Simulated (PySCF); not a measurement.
# C$_{3}$H$_{13}$Si$_{3}$: geometry relaxation

System: C$_{3}$H$_{13}$Si$_{3}$, multiplicity 2.
Method: PBE0-D3(BJ)/def2-SVP geometry optimisation, gas phase (PySCF 2.14.0).

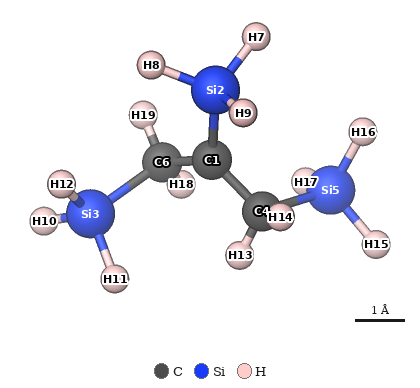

The structure as given in the input (ball-and-stick view, seen at a tilt; atoms are numbered from 1 in the order of the input).

## Input
```
{"job": {"xc": "PBE0", "basis": "def2-SVP", "d3": "d3bj", "grid": 2, "kind": "geom", "shake": 0.01}, "charge": 0, "multiplicity": 2}
C     -0.257397     0.189886    -0.079403
Si    -1.647720     1.309407    -0.681542
Si    -1.024103    -1.987876     1.476525
C      1.015786     0.771020     0.440267
Si     2.273642     0.960570    -0.975037
C     -0.378961    -1.248998    -0.180293
H     -1.495190     1.692486    -2.099168
H     -2.906559     0.614097    -0.545681
H     -1.653404     2.556446     0.129883
H     -1.012650    -3.450550     1.400018
H     -0.099765    -1.580990     2.563869
H     -2.346474    -1.485748     1.750427
H      1.385040     0.119915     1.193336
H      0.808057     1.751689     0.902843
H      3.529081     1.442750    -0.390223
H      1.762519     1.931384    -1.941311
H      2.507003    -0.328885    -1.586692
H      0.590135    -1.693900    -0.388764
H     -1.069962    -1.564891    -0.960848
```

The first line tells a small driver script what to run in PySCF; the rest is the geometry in Å.

Launched with:
```bash
OMP_NUM_THREADS=1 python <driver script> task.json out
```

## Log
```
step   0  E = -989.68235287  max force = 0.033354
step   1  E = -989.69107314  max force = 0.003626
step   2  E = -989.69124529  max force = 0.001589
step   3  E = -989.69127049  max force = 0.000302
step   4  E = -989.69127524  max force = 0.000167
optimisation converged
```

## Trajectory as extended XYZ (Å, eV, eV/Å), 5 frames, from step=0 to step=4
```
19
Properties=species:S:1:pos:R:3:forces:R:3 step=0 energy=-26930.62854
C    -0.2574    0.1899   -0.0794   -0.5217   1.7151  -0.2821
Si   -1.6477    1.3094   -0.6815    1.1979  -0.0261   0.4394
Si   -1.0241   -1.9879    1.4765    1.1092   0.2335  -0.5868
C     1.0158    0.7710    0.4403   -1.1273   0.7296  -0.9946
Si    2.2736    0.9606   -0.9750   -0.3597   0.3443   1.0332
C    -0.3790   -1.2490   -0.1803   -0.3222  -0.8375   0.5200
H    -1.4952    1.6925   -2.0992    0.0388   0.1338  -0.4488
H    -2.9066    0.6141   -0.5457   -0.9310  -0.4725   0.0880
H    -1.6534    2.5564    0.1299   -0.0419   0.1681   0.0677
H    -1.0127   -3.4505    1.4000   -0.1052  -0.6218   0.0031
H    -0.0998   -1.5810    2.5639    0.0919   0.0892   0.1806
H    -2.3465   -1.4857    1.7504   -0.9724   0.3244   0.2008
H     1.3850    0.1199    1.1933    0.9068  -0.8236   1.1296
H     0.8081    1.7517    0.9028    0.2973   0.0338  -0.0367
H     3.5291    1.4427   -0.3902    0.5783   0.2283   0.0779
H     1.7625    1.9314   -1.9413   -0.1809   0.3446  -0.4596
H     2.5070   -0.3289   -1.5867    0.1138  -0.8166  -0.4944
H     0.5901   -1.6939   -0.3888    0.5193  -0.5144  -0.1058
H    -1.0700   -1.5649   -0.9608   -0.2907  -0.2321  -0.3316
19
Properties=species:S:1:pos:R:3:forces:R:3 step=1 energy=-26930.86583
C    -0.2643    0.1669   -0.1084   -0.0412   0.0317  -0.0391
Si   -1.6389    1.2666   -0.7056   -0.0021   0.1009  -0.0601
Si   -0.9997   -2.0489    1.4223   -0.0133  -0.0788   0.0865
C     0.9934    0.7339    0.4473    0.1246   0.0515   0.1864
Si    2.3207    0.9808   -0.8964   -0.1085   0.0038  -0.1251
C    -0.3717   -1.3156   -0.2145    0.0678  -0.0475  -0.1417
H    -1.4889    1.6511   -2.1530    0.0067  -0.0227   0.0527
H    -2.9502    0.5619   -0.5748   -0.0300  -0.0373   0.0085
H    -1.6727    2.5366    0.0901    0.0188  -0.0400  -0.0144
H    -1.0440   -3.5462    1.3698    0.0341   0.0329  -0.0195
H    -0.0985   -1.6328    2.5419   -0.0003  -0.0114  -0.0280
H    -2.3742   -1.5499    1.7099   -0.0544   0.0479  -0.0031
H     1.4308    0.0717    1.2192    0.0078   0.0075  -0.0228
H     0.8331    1.7147    0.9264    0.0042   0.0272  -0.0045
H     3.6125    1.4843   -0.3340   -0.0298  -0.0087   0.0587
H     1.8231    1.9592   -1.9120    0.0110   0.0034   0.0190
H     2.5680   -0.3213   -1.5824    0.0388  -0.0449  -0.0233
H     0.6075   -1.7813   -0.4385   -0.0330  -0.0023   0.0241
H    -1.0665   -1.6363   -1.0106   -0.0012  -0.0133   0.0457
19
Properties=species:S:1:pos:R:3:forces:R:3 step=2 energy=-26930.87052
C    -0.2579    0.1665   -0.1023   -0.0133  -0.0024  -0.0035
Si   -1.6323    1.2648   -0.7040   -0.0122   0.0127  -0.0144
Si   -1.0097   -2.0494    1.4231   -0.0289  -0.0072   0.0282
C     1.0013    0.7369    0.4540    0.0260   0.0025   0.0817
Si    2.3084    0.9828   -0.9081   -0.0368  -0.0130  -0.0569
C    -0.3649   -1.3179   -0.2109    0.0361   0.0094  -0.0452
H    -1.4769    1.6446   -2.1487    0.0015  -0.0044   0.0014
H    -2.9433    0.5547   -0.5731    0.0006  -0.0062   0.0013
H    -1.6640    2.5326    0.0908    0.0049  -0.0007   0.0025
H    -1.0518   -3.5447    1.3635    0.0119   0.0013  -0.0069
H    -0.1134   -1.6376    2.5463    0.0041  -0.0038  -0.0009
H    -2.3870   -1.5403    1.6969    0.0033   0.0107  -0.0057
H     1.4475    0.0759    1.2212    0.0016  -0.0007  -0.0178
H     0.8434    1.7194    0.9318    0.0005   0.0000  -0.0175
H     3.5946    1.4889   -0.3363    0.0037   0.0001   0.0186
H     1.8049    1.9652   -1.9157    0.0021   0.0003   0.0086
H     2.5653   -0.3186   -1.5985    0.0080   0.0045   0.0043
H     0.6130   -1.7879   -0.4264   -0.0058  -0.0009   0.0140
H    -1.0578   -1.6404   -1.0068   -0.0072  -0.0019   0.0082
19
Properties=species:S:1:pos:R:3:forces:R:3 step=3 energy=-26930.87120
C    -0.2534    0.1665   -0.0976   -0.0007  -0.0124   0.0077
Si   -1.6292    1.2618   -0.7034    0.0050  -0.0005   0.0032
Si   -1.0165   -2.0468    1.4239   -0.0096   0.0065   0.0005
C     1.0073    0.7350    0.4589   -0.0096   0.0005   0.0156
Si    2.3013    0.9847   -0.9150    0.0029   0.0001  -0.0052
C    -0.3589   -1.3178   -0.2076    0.0013   0.0042  -0.0094
H    -1.4721    1.6373   -2.1487   -0.0014  -0.0004  -0.0041
H    -2.9383    0.5477   -0.5717    0.0044   0.0015   0.0002
H    -1.6621    2.5306    0.0895   -0.0008   0.0024  -0.0003
H    -1.0583   -3.5417    1.3610    0.0000  -0.0030   0.0010
H    -0.1253   -1.6379    2.5522    0.0010  -0.0016   0.0014
H    -2.3939   -1.5313    1.6861    0.0068  -0.0004  -0.0006
H     1.4586    0.0713    1.2201   -0.0017  -0.0025  -0.0084
H     0.8520    1.7173    0.9375    0.0010   0.0020  -0.0062
H     3.5885    1.4896   -0.3424    0.0043   0.0002  -0.0041
H     1.7912    1.9726   -1.9131   -0.0018   0.0012   0.0017
H     2.5589   -0.3129   -1.6118   -0.0014   0.0043   0.0034
H     0.6191   -1.7899   -0.4156    0.0017   0.0015   0.0051
H    -1.0495   -1.6408   -1.0052   -0.0014  -0.0037  -0.0015
19
Properties=species:S:1:pos:R:3:forces:R:3 step=4 energy=-26930.87133
C    -0.2506    0.1633   -0.0953   -0.0004  -0.0001   0.0053
Si   -1.6239    1.2605   -0.7030   -0.0008  -0.0057  -0.0012
Si   -1.0215   -2.0471    1.4250    0.0007   0.0051  -0.0037
C     1.0096    0.7336    0.4605   -0.0049  -0.0086  -0.0013
Si    2.2976    0.9892   -0.9186    0.0082   0.0022   0.0063
C    -0.3566   -1.3209   -0.2052   -0.0028   0.0048   0.0026
H    -1.4662    1.6330   -2.1491   -0.0015   0.0003  -0.0019
H    -2.9338    0.5483   -0.5703   -0.0007   0.0026  -0.0002
H    -1.6549    2.5307    0.0878    0.0002   0.0006  -0.0009
H    -1.0654   -3.5422    1.3630   -0.0026  -0.0013   0.0016
H    -0.1334   -1.6393    2.5562    0.0006  -0.0005   0.0006
H    -2.3984   -1.5281    1.6812    0.0021  -0.0011   0.0010
H     1.4644    0.0693    1.2187    0.0012  -0.0013  -0.0022
H     0.8538    1.7154    0.9396   -0.0014  -0.0005   0.0002
H     3.5863    1.4959   -0.3504    0.0013   0.0002  -0.0060
H     1.7803    1.9785   -1.9115   -0.0019   0.0012   0.0002
H     2.5558   -0.3059   -1.6191   -0.0024   0.0003   0.0002
H     0.6217   -1.7943   -0.4086    0.0025   0.0022   0.0022
H    -1.0452   -1.6445   -1.0043    0.0025  -0.0002  -0.0027
```

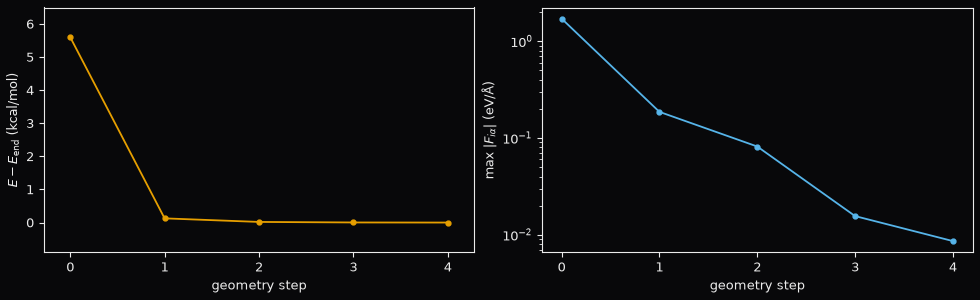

Progress of the relaxation, step by step (steps are counted from 0).

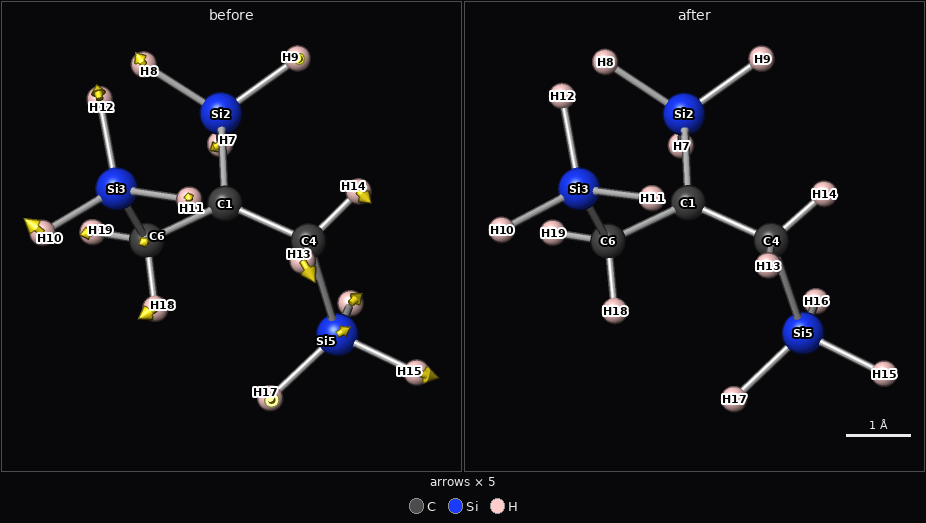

Before (left) and after (right) the relaxation, at one scale (ball-and-stick view, seen at a tilt). The yellow arrows give the displacements, magnified 5 times. Over 4 geometry steps the energy falls by 5.60 kcal/mol. The largest force component goes from 1.7 to 0.0086 eV/Å. The atom that moves furthest after the best rigid fit is H13 (0.088 Å). Largest moves by element: H 0.088 Å, Si 0.050 Å, C 0.034 Å. Among the contacts that change: Si3–H12 1.441 → 1.494 Å, Si2–H8 1.445 → 1.497 Å, Si5–H17 1.446 → 1.495 Å, C1–C6 1.448 → 1.492 Å. Among the angles that change: C1–C4–H13 107.7° → 111.9°, Si5–C4–H13 111.0° → 107.4°, Si5–C4–H14 110.3° → 106.9°. (Atoms are counted from 1 in the order of the input.)

## Key numbers

```csv
quantity,value
outcome,converged
total energy,−989.691275 hartree
⟨S²⟩,0.755
dipole moment,0.78 D
point group,C1
hardware,"1 CPU thread, shared host"
wall time,2.1 min
peak memory,0.93 GiB
```

Hardware used: one thread of Arm Neoverse V2. The machine was shared with other jobs.
